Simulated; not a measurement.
# HgP: from a guess to a relaxed structure

Aim: relax a trial structure of HgP and see where it ends.

Method: DFT PBE, scalar-relativistic, plane waves, PAW.

### 1 The structure to begin with

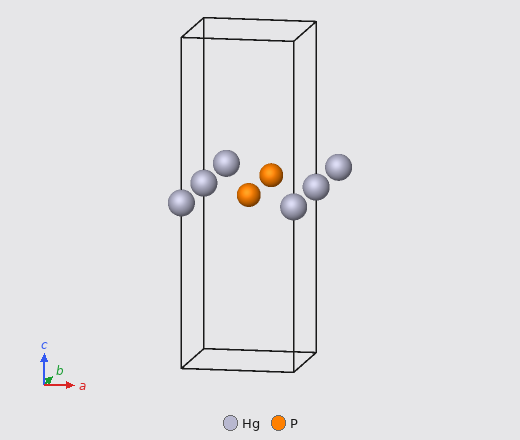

Start, viewed slightly off an axis; mercury light grey, phosphorus orange. 1×2×1 cells are drawn. Atoms on the faces are drawn again on the opposite ones.

As a file:

```cif
data_structure
_symmetry_space_group_name_H-M 'P4/mmm'
_symmetry_Int_Tables_number 123
_cell_length_a 4.7654
_cell_length_b 4.7654
_cell_length_c 14.0000
_cell_angle_alpha 90.000
_cell_angle_beta 90.000
_cell_angle_gamma 90.000
_cell_volume 317.92
loop_
_atom_site_label
_atom_site_type_symbol
_atom_site_symmetry_multiplicity
_atom_site_Wyckoff_symbol
_atom_site_fract_x
_atom_site_fract_y
_atom_site_fract_z
_atom_site_occupancy
Hg1 Hg 1 b 0.00000 0.00000 0.50000 1
P1 P 1 d 0.50000 0.50000 0.50000 1
```

A structure generator made this guess: random sheet by layer group and Wyckoff sites. Lengths come from tabulated atomic sizes and are only a guess.

Only a and b are periodic; c spans vacuum, so the box's volume, pressure and space group aren't properties of the sheet.

### 2 Probe: one point on a coarse mesh

input.yaml

```yaml
crystal:
  lattice:
    - [4.76536, 0.0, 0.0]
    - [0.0, 4.76536, 0.0]
    - [0.0, 0.0, 14.0]
  atoms:
    - { symbol: Hg, position: [0.0, 0.0, 0.5] }
    - { symbol: P, position: [0.5, 0.5, 0.5] }
  periodic: [true, true, false]
basis:
  ecutwfc: 420
kpoints:
  mp_grid: { grid: [4, 4, 1] }
hamiltonian:
  xc: pbe
scf:
  occupations: { method: gaussian, width: 0.1 }
  lower_state_search: "off"
output:
  forces: true
  stress: true
  eigenvalues: true
```

Run with:

```sh
dft run input.yaml --threads 1 --pin off --max-ram 2048MiB --backend cpu --events-out ev --progress --plain --runs-dir out
```

The log of the run, shortened:

```text
Warning: crystal.periodic: the lattice vector that does not repeat stood 0.000° off the slab's normal, 14.000 Å along it as the deck builds it. The run solves the slab on a vector along the normal, 23.800 Å long, with every atom where it was (on the deck's vector they left 14.00 Å outside [...]
Warning: RAYON_NUM_THREADS=1 ignored (pool sized by the plan → 1); use --threads N
[...]
Pseudopotentials: kind: paw
Pseudopotential: Hg, paw, valence charge 20, recommended cutoff 420 eV (normal), Hg.paw
Pseudopotential: P, paw, valence charge 5, recommended cutoff 420 eV (normal), P.paw
Functional definition: PBE
[...]
Crystal: 2 atoms, lattice volume = 540.466 Å³
Basis set: ecut = 420 eV, 10503 PW (Γ), exchange–correlation on 64×64×320 points (8 copies of the dense FFT grid, shifted against one another)
[...]
SCF converged after 8 iterations
Free energy (F): -14565.613196 eV
[...]
E sigma→0 (E₀):  -14565.591963 eV
Entropy (-TS):   -0.042466 eV (-21.233 meV/atom)
Fermi energy:    -5.322405 eV
[...]
--- Forces (eV/Å), atoms counted from 1 ---
  atom   1  Hg    -0.00000000    -0.00000000     0.00000000
  atom   2  P      0.00000000    -0.00000000     0.00000000
[...]
--- 2D stress c σ (N/m, compression-positive) ---
       -3.413090       0.000000       0.000000
        0.000000      -3.413090       0.000000
        0.000000       0.000000       0.000000
  P = ½ c Tr σ = -3.4131 N/m
--- Band table (eV; the first three rows and the last of 6) ---
  k-point 0: bands = ["-119.1207", "-67.5747", "-67.5747", "-67.5740", "-14.1372", "-10.9906", "-10.9648", "-10.9183", "-10.9183", "-10.8888", "-7.2780", "-5.6706", "-5.6120", "-5.6120", "-1.2140 (-1.2141°)", "-0.5128", "0.2634"]
[...]
  ° read free of the cell's end (the report's vacuum.weakly_bound_levels)
```

It took 4.2 s on 1 thread of Arm Neoverse V1, shared host; peak memory 0.51 GiB.

Read-out: largest force 0.00 eV/Å, gap on this mesh none (metal). A guess like this is first relaxed loosely on the coarse mesh.

(Part 1 of 3 ends here.)
